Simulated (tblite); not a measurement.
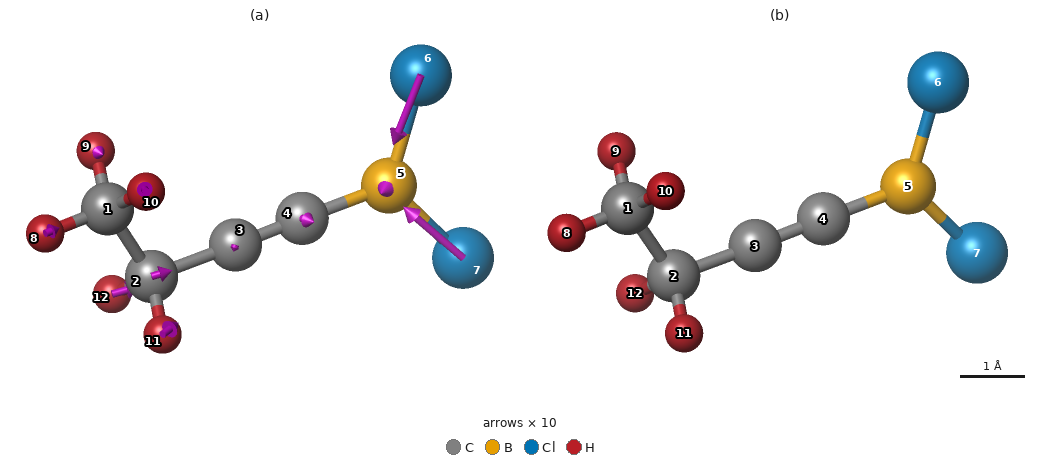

The structure of C4H5BCl2 before (left) and after (right) a relaxation, at one scale. The purple arrows give the displacements, 10 times their true length.

Style: ball-and-stick. Shown at a tilt.

Computed with GFN2-xTB geometry optimisation, gas phase (tblite 0.8.0). 

Describe what moved and what it gained.

Answer. The largest move after the best rigid fit is that of Cl7, 0.13 Å. Largest moves by element: Cl 0.13 Å, H 0.05 Å, B 0.04 Å, C 0.03 Å. Some distances before and after: B5–Cl6 1.838 → 1.726 Å, C2–C3 1.482 → 1.442 Å, C4–B5 1.534 → 1.500 Å, C1–H10 1.114 → 1.087 Å. The energy falls by 32.6 kJ/mol in 26 geometry steps.

Cost: the GFN2-xTB geometry optimisation behind this (12 atoms in its input) needed 0.38 s of wall time on one thread of Intel Xeon at 2.7 GHz, with a peak memory of 0.18 GiB. The host was shared with other jobs, which can slow a run.
